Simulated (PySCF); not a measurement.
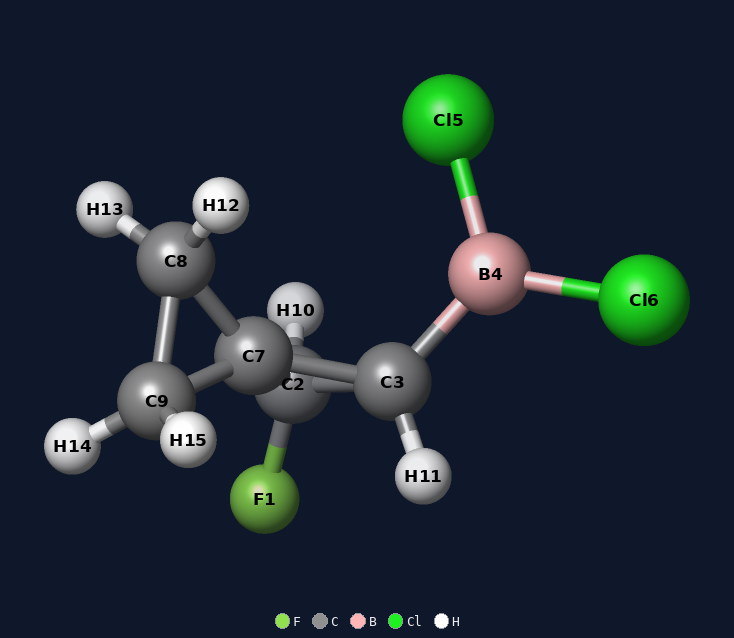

The computed structure is the end point of a PBE0-D3(BJ)/def2-SVP optimisation. No frequency run is at hand to confirm it as a minimum. Properties computed with B3LYP/pcJ-1 indirect spin-spin coupling, non-relativistic, gas phase (PySCF 2.14.0). Isotopes: 11B, 13C, 19F, 1H.

Give the spin–spin coupling constants of these pairs, with the number of bonds between them: C3/B4, F1/C3, F1/H10, B4/H11, B4/C7, F1/C9, F1/H11, B4/C9, B4/C8, B4/H10.

| pair | bonds apart | J (Hz) |
| --- | --- | --- |
| C3, B4 | 1 | 93.3 |
| F1, C3 | 2 | 9.1 |
| F1, H10 | 2 | 75.3 |
| B4, H11 | 2 | −0.5 |
| B4, C7 | 2 | −2.2 |
| F1, C9 | 3 | 3.8 |
| F1, H11 | 3 | 16.6 |
| B4, C9 | 3 | 1.5 |
| B4, C8 | 3 | 2.9 |
| B4, H10 | 3 | 4.0 |

Density functionals are unreliable for couplings to fluorine, so those rows may be far off.

Time and hardware: the B3LYP/pcJ-1 indirect spin-spin coupling run behind this (15 atoms in its input) took 65 s on one thread (processor not recorded).
